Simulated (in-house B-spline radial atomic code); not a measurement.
System: the F⁻ ion, configuration [Ne]. All runs are non-relativistic, spin-polarised and spherical, computed with an in-house B-spline radial code. Hartree-Fock is the average over the configuration. Wanted, and plotted below: the eigenvalue (eV) of the 1s orbital by 8 methods.

The deepest is Hartree-Fock (−702.9) and the shallowest LC-wPBE (−653.9), a spread of 49.0 eV. In order (eV): Hartree-Fock (−702.9), BHandHLYP (−676.3), M06-2X (−674.6), r2SCAN0 (−666.4), PBE0 (−662.0), wB97X (−661.3), B3LYP (−659.8), LC-wPBE (−653.9).

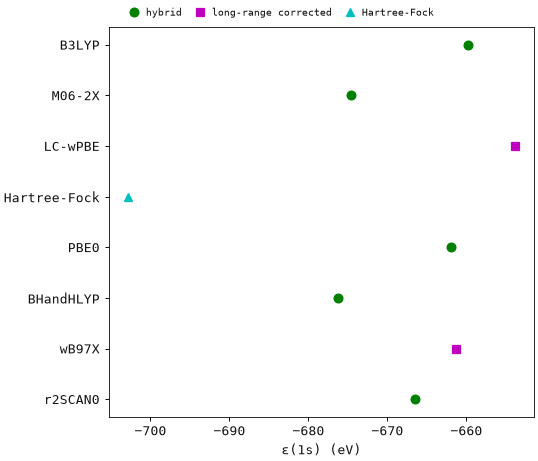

Timing: 8 timed runs behind this took 0.12 to 0.3 s of wall time each (median 0.23 s), on one thread (processor not recorded).
